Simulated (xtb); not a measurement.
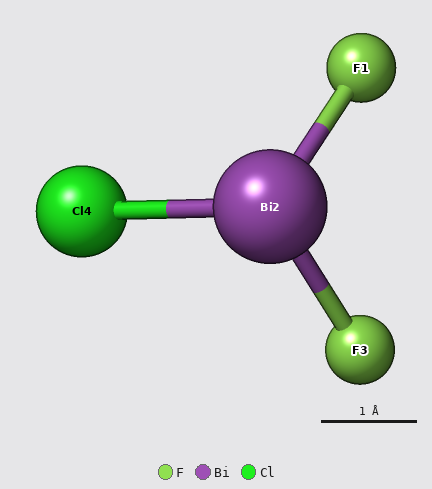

Figure 1. The structure as given in the input (ball-and-stick view, seen at a tilt; atoms are numbered from 1 in the order of the input). Sticks mark near contacts. Bond lengths as drawn: Bi–Cl 2.40 Å and Bi–F 2.01 to 2.07 Å.

## Geometry relaxation, with input and output: BiClF₂ (part 1 of 2)

The run: geometry relaxation of BiClF₂, SMILES [F][Bi]([F])[Cl]. Method and program: GFN1-xTB (xtb 6.7.1).

The input (struc.xyz):
```
4

F     -0.36426000    -0.05393000     1.76133000
Bi    -0.27832000    -0.76500000    -0.18322000
F      1.69121000    -0.40880000    -0.35840000
Cl    -1.00996000     1.28480000    -1.20325000
```

Hardware: 1 thread of Intel Xeon @ 2.50GHz (Skylake/Cascade Lake), 189 GiB of memory available, shared host.

Command:
```bash
xtb struc.xyz --ohess crude --gfn1 --parallel 1 > struc.out
```

Output:
```
* xtb version 6.7.1
   ID    Z sym.   atoms
    1    9 F      1, 3
    2   83 Bi     2
    3   17 Cl     4

           -------------------------------------------------
          |                Calculation Setup                |
           -------------------------------------------------

          program call               : xtb struc.xyz --ohess crude --gfn1 --parallel 1
          coordinate file            : struc.xyz
          omp threads                :                     1

########################################################################
[WARNING] Please study the warnings concerning your input carefully
-1- prog_main_parseArguments: The use of '--gfn1' is discouraged, please use '--gfn 1' next time
########################################################################

           -------------------------------------------------
          |                 G F N 1 - x T B                 |
           -------------------------------------------------

      * Hamiltonian:
        H0-scaling (s, p, d)           1.850000    2.250000    2.000000
        zeta-weighting                 0.000000
      * Dispersion:
        s8                             2.400000
        a1                             0.630000
        a2                             5.000000
        s9                             0.000000
      * Repulsion:
        kExp                           1.500000
        rExp                           1.000000
      * Coulomb:
        alpha                          2.000000
        third order                    atomic
        anisotropic                    false
      * Halogen bond correction:
        rad-scale                      1.300000
        damping                        0.440000

          ...................................................
          :                      SETUP                      :
          :.................................................:
          :  # basis functions                  22          :
          :  # atomic orbitals                  21          :
          :  # shells                            9          :
          :  # electrons                        26          :
          :  # halogen bonds                     0          :
          :  max. iterations                   250          :
          :  Hamiltonian                  GFN1-xTB          :
          :  restarted?                      false          :
          :  GBSA solvation                  false          :
          :  PC potential                    false          :
          :  electronic temp.          300.0000000     K    :
          :  accuracy                    1.0000000          :
          :  -> integral cutoff          0.2500000E+02      :
          :  -> integral neglect         0.1000000E-07      :
          :  -> SCF convergence          0.1000000E-05 Eh   :
          :  -> wf. convergence          0.2000000E-04 e    :
          :  Broyden damping             0.4000000          :
          :  net charge                          0          :
          :  unpaired electrons                  0          :
          ...................................................

 iter      E             dE          RMSdq      gap      omega  full diag
   1    -16.7426745 -0.167427E+02  0.739E+00    6.32       0.0  T
   2    -16.7962542 -0.535798E-01  0.154E+00    5.17       1.0  T
   3    -16.8064067 -0.101525E-01  0.247E+00    5.89       1.0  T
   4    -16.8128096 -0.640291E-02  0.295E-01    5.56       1.0  T
   5    -16.8129329 -0.123245E-03  0.285E-01    5.67       1.0  T
   6    -16.8132549 -0.322061E-03  0.284E-02    5.62       1.8  T
   7    -16.8132589 -0.399530E-05  0.377E-03    5.61      13.3  T
   8    -16.8132590 -0.846392E-07  0.286E-04    5.61     175.1  T
   9    -16.8132590 -0.328445E-09  0.842E-06    5.61    5936.7  T
  10    -16.8132590 -0.390799E-13  0.113E-06    5.61   44425.7  T

   *** convergence criteria satisfied after 10 iterations ***

         #    Occupation            Energy/Eh            Energy/eV
      -------------------------------------------------------------
         1        2.0000           -0.9953530             -27.0849
       ...           ...                  ...                  ...
         7        2.0000           -0.5099801             -13.8773
         8        2.0000           -0.4883741             -13.2893
         9        2.0000           -0.4860800             -13.2269
        10        2.0000           -0.4814099             -13.0998
        11        2.0000           -0.4755709             -12.9409
        12        2.0000           -0.4736592             -12.8889
        13        2.0000           -0.4666786             -12.6990 (HOMO)
        14                         -0.2603857              -7.0855 (LUMO)
        15                         -0.2451193              -6.6700
        16                         -0.2329506              -6.3389
        17                         -0.0386816              -1.0526
        18                         -0.0386386              -1.0514
       ...                                ...                  ...
        21                          0.0132199               0.3597
      -------------------------------------------------------------
                  HL-Gap            0.2062928 Eh            5.6135 eV
             Fermi-level           -0.3635321 Eh           -9.8922 eV

 SCC (total)                   0 d,  0 h,  0 min,  0.008 sec
 SCC setup                      ...        0 min,  0.000 sec (  1.667%)
 Dispersion                     ...        0 min,  0.000 sec (  0.650%)
 classical contributions        ...        0 min,  0.000 sec (  0.294%)
 integral evaluation            ...        0 min,  0.002 sec ( 25.849%)
 iterations                     ...        0 min,  0.003 sec ( 36.693%)
 molecular gradient             ...        0 min,  0.002 sec ( 31.709%)
 printout                       ...        0 min,  0.000 sec (  2.860%)

         :::::::::::::::::::::::::::::::::::::::::::::::::::::
         ::                     SUMMARY                     ::
         :::::::::::::::::::::::::::::::::::::::::::::::::::::
         :: total energy             -16.810427576334 Eh    ::
         :: gradient norm              0.017457842487 Eh/a0 ::
         :: HOMO-LUMO gap              5.613513500374 eV    ::
         ::.................................................::
         :: SCC energy               -16.813259016685 Eh    ::
         :: -> electrostatic           0.142128851783 Eh    ::
         :: repulsion energy           0.003939351072 Eh    ::
         :: dispersion energy         -0.001107910721 Eh    ::
         :: halogen bond corr.         0.000000000000 Eh    ::
         :: add. restraining           0.000000000000 Eh    ::
         :: total charge               0.000000000000 e     ::
         :::::::::::::::::::::::::::::::::::::::::::::::::::::

      -----------------------------------------------------------
     |                   =====================                   |
     |                        A N C O P T                        |
     |                   =====================                   |
     |               Approximate Normal Coordinate               |
     |                Rational Function Optimizer                |
      -----------------------------------------------------------
      -----------------------------------------------------------
     |                   =====================                   |
     |                        A N C O P T                        |
     |                   =====================                   |
     |               Approximate Normal Coordinate               |
     |                Rational Function Optimizer                |
      -----------------------------------------------------------

          ...................................................
          :                      SETUP                      :
          :.................................................:
          :   optimization level             crude          :
          :   max. optcycles                   200          :
          :   ANC micro-cycles                  20          :
          :   degrees of freedom                 6          :
          :.................................................:
          :   RF solver                   davidson          :
          :   write xtbopt.log                true          :
          :   linear?                        false          :
          :   energy convergence         0.5000000E-03 Eh   :
          :   grad. convergence          0.1000000E-01 Eh/α :
          :   maxmium RF displ.          1.0000000          :
          :   Hlow (freq-cutoff)         0.1000000E-01      :
          :   Hmax (freq-cutoff)         5.0000000          :
          :   S6 in model hess.         20.0000000          :
          ...................................................

generating ANC from exact Hessian ...
Using Lindh-Hessian (1995)
 Shifting diagonal of input Hessian by    8.6046057440756496E-003
 Lowest  eigenvalues of input Hessian
    0.000000    0.000000    0.000000    0.000000    0.000000    0.000000
    0.010000    0.010688    0.014520    0.072556    0.287429    0.370855
 Highest eigenvalues
    0.010000    0.010688    0.014520    0.072556    0.287429    0.370855

........................................................................
.............................. CYCLE    1 ..............................
........................................................................

 iter      E             dE          RMSdq      gap      omega  full diag
   1    -16.8132590 -0.168133E+02  0.212E-07    5.61       0.0  T
   2    -16.8132590 -0.142109E-13  0.157E-07    5.61  100000.0  T
   3    -16.8132590  0.213163E-13  0.792E-09    5.61  100000.0  T
     SCC iter.                  ...        0 min,  0.001 sec
     gradient                   ...        0 min,  0.003 sec
 * total energy  :   -16.8104276 Eh     change        0.3552714E-14 Eh
   gradient norm :     0.0174578 Eh/α   predicted     0.0000000E+00 (-100.00%)
   displ. norm   :     0.2260021 α      lambda       -0.2076177E-02
   maximum displ.:     0.1864572 α      in ANC's #2, #4, #3, ...

........................................................................
.............................. CYCLE    2 ..............................
........................................................................

 iter      E             dE          RMSdq      gap      omega  full diag
   1    -16.8121532 -0.168122E+02  0.149E-01    5.54       0.0  T
   2    -16.8122455 -0.923262E-04  0.434E-02    5.50       1.2  T
   3    -16.8122491 -0.354198E-05  0.262E-02    5.50       1.9  T
   4    -16.8122490  0.652781E-08  0.192E-02    5.49       2.6  T
   5    -16.8122495 -0.427680E-06  0.547E-03    5.49       9.1  T
   6    -16.8122495 -0.103610E-07  0.551E-05    5.49     907.8  T
   7    -16.8122495 -0.242650E-11  0.135E-05    5.49    3709.7  T
     SCC iter.                  ...        0 min,  0.002 sec
     gradient                   ...        0 min,  0.003 sec
 * total energy  :   -16.8103969 Eh     change        0.3067500E-04 Eh
   gradient norm :     0.0197284 Eh/α   predicted    -0.1091111E-02 (*******%)
   displ. norm   :     0.1144581 α      lambda       -0.1905647E-02
   maximum displ.:     0.0813736 α      in ANC's #4, #3, #2, ...

........................................................................
.............................. CYCLE    3 ..............................
........................................................................

 iter      E             dE          RMSdq      gap      omega  full diag
   1    -16.8140569 -0.168141E+02  0.136E-01    5.83       0.0  T
   2    -16.8141056 -0.487329E-04  0.704E-02    5.83       1.0  T
   3    -16.8141202 -0.145954E-04  0.349E-02    5.85       1.4  T
   4    -16.8141215 -0.125242E-05  0.154E-02    5.85       3.3  T
   5    -16.8141215 -0.248892E-07  0.275E-03    5.85      18.2  T
   6    -16.8141215 -0.523974E-08  0.805E-05    5.85     621.2  T
   7    -16.8141215 -0.683897E-11  0.989E-06    5.85    5057.7  T
     SCC iter.                  ...        0 min,  0.002 sec
     gradient                   ...        0 min,  0.003 sec
 * total energy  :   -16.8112248 Eh     change       -0.8279339E-03 Eh
   gradient norm :     0.0038583 Eh/α   predicted    -0.9653067E-03 (  16.59%)
   displ. norm   :     0.1006092 α      lambda       -0.1879855E-03
   maximum displ.:     0.0789810 α      in ANC's #3, #1, #5, ...

........................................................................
.............................. CYCLE    4 ..............................
........................................................................

 iter      E             dE          RMSdq      gap      omega  full diag
   1    -16.8141090 -0.168141E+02  0.570E-02    5.92       0.0  T
   2    -16.8141164 -0.743825E-05  0.351E-02    5.94       1.4  T
   3    -16.8141212 -0.481197E-05  0.841E-03    5.94       5.9  T
   4    -16.8141212 -0.121384E-07  0.331E-03    5.94      15.1  T
   5    -16.8141212 -0.716263E-10  0.205E-04    5.94     243.8  T
   6    -16.8141212 -0.954650E-10  0.311E-06    5.94   16059.0  T
   7    -16.8141212  0.142109E-13  0.248E-06    5.94   20139.2  T
     SCC iter.                  ...        0 min,  0.001 sec
     gradient                   ...        0 min,  0.003 sec
 * total energy  :   -16.8112819 Eh     change       -0.5705254E-04 Eh
   gradient norm :     0.0021065 Eh/α   predicted    -0.9494505E-04 (  66.42%)
   displ. norm   :     0.0388349 α      lambda       -0.4154783E-04
   maximum displ.:     0.0256880 α      in ANC's #2, #1, #3, ...

   *** GEOMETRY OPTIMIZATION CONVERGED AFTER 4 ITERATIONS ***

------------------------------------------------------------------------
 total energy gain   :        -0.0008543 Eh       -0.5361 kcal/mol
 total RMSD          :         0.0801670 a0        0.0424 Å
 total power (kW/mol):        -0.5607486 (step)  -84.5951 (real)
------------------------------------------------------------------------

 ANCopt (total)                0 d,  0 h,  0 min,  0.027 sec
 optimizer setup                ...        0 min,  0.000 sec (  0.504%)
 model hessian                  ...        0 min,  0.000 sec (  0.402%)
 ANC generation                 ...        0 min,  0.000 sec (  0.284%)
 coordinate transformation      ...        0 min,  0.000 sec (  0.180%)
 single point calculation       ...        0 min,  0.025 sec ( 94.658%)
 optimization log               ...        0 min,  0.000 sec (  1.373%)
 hessian update                 ...        0 min,  0.000 sec (  0.087%)
 rational function              ...        0 min,  0.000 sec (  1.459%)

================
 final structure:
================
4
 xtb: 6.7.1
F           -0.39354919757234       -0.03980206210514        1.72410646370958
Bi          -0.27044028375845       -0.79010216089423       -0.14660452851874
F            1.68880188580064       -0.39450972502526       -0.38920339883306
Cl          -0.98614240446986        1.28148394802463       -1.17183853635778

 Bond Distances (Angstroems)
 ---------------------------
F1-Bi2=2.0193        Bi2-F1=2.0193        Bi2-F3=2.0134        Bi2-Cl4=2.4197       F3-Bi2=2.0134        Cl4-Bi2=2.4197
 Bi F  Rav=2.0164 sigma=0.0029  Rmin=2.0134  Rmax=2.0193     2
 Bi Cl Rav=2.4197 sigma=0.0000  Rmin=2.4197  Rmax=2.4197     1

 selected bond angles (degree)
 --------------------
F3-Bi2-F1= 95.62               Cl4-Bi2-F1= 93.23              Cl4-Bi2-F3= 93.93

 selected dihedral angles (degree)
 ---------------------------------
```

The xtb run behind this (4 atoms in its input) took 0.24 s of wall time on one thread of Intel Xeon at 2.5 GHz (Skylake/Cascade Lake). The machine was shared with other jobs, which can slow a run.
